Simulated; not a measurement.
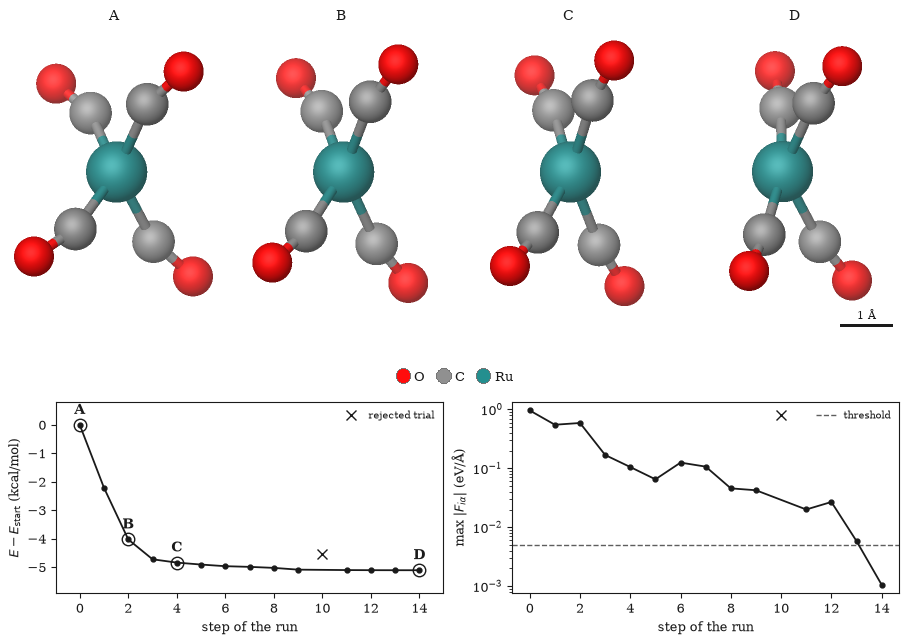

Frames of a relaxation of RuC4O4, marked on the history of the run. The picture is a ball-and-stick view, seen from a free direction.

The start comes from GFN2-xTB.

Theory: RKS PBE0-D4/def2-TZVP. Settings: force threshold 0.005 eV/Å; at most 150 steps.

> What happens along the run?

The energy falls by 5.10 kcal/mol in 13 accepted moves (14 points after the start). The largest force component goes from 0.96 to 0.0011 eV/Å. The line search rejected the trial step at point 10 of the run, counted from 0. The largest moves after the best rigid fit, 0.82 Å, are those of O atoms. Largest moves by element: O 0.82 Å, Ru 0.30 Å, C 0.29 Å. Near-neighbour distances that change, for instance: C–Ru 1.883 → 1.934 Å, C–Ru 1.884 → 1.900 Å, C–O 1.143 → 1.134 Å. Among the angles between lasting bonds that change: C–Ru–C 138.8° → 168.2°, Ru–C–O 159.6° → 175.5°, Ru–C–O 159.8° → 169.1°. From step 0 to 2: O atoms move most (0.30 Å), energy −4.02 kcal/mol. From step 2 to 4: O atoms move most (0.24 Å), energy −0.81 kcal/mol. From step 4 to 14: Ru and O atoms move most (0.29 Å), energy −0.27 kcal/mol.

```tsv
step	E − E(0), kcal/mol	largest force component, eV/Å	note
0	0.00	0.9605	
1	-2.21	0.5498	
2	-4.02	0.5888	
3	-4.72	0.1686	
4	-4.83	0.1052	
5	-4.90	0.0652	
6	-4.96	0.1252	
7	-4.98	0.1070	
8	-5.02	0.0458	
9	-5.08	0.0425	
10	-4.53	0.8175	rejected
11	-5.10	0.0200	
12	-5.10	0.0269	
13	-5.10	0.0058	
14	-5.10	0.0011
```

The PBE0-D4/def2-TZVP relaxation behind this (9 atoms in its input) took 3.9 min on 4 threads of Intel Xeon at 2.5 GHz. Launch command: `dft run in.yaml --threads 4 --pin off --events-out ev --progress --plain --max-ram 11315MiB`. The host was shared, so the time is rough. The program was a development build.
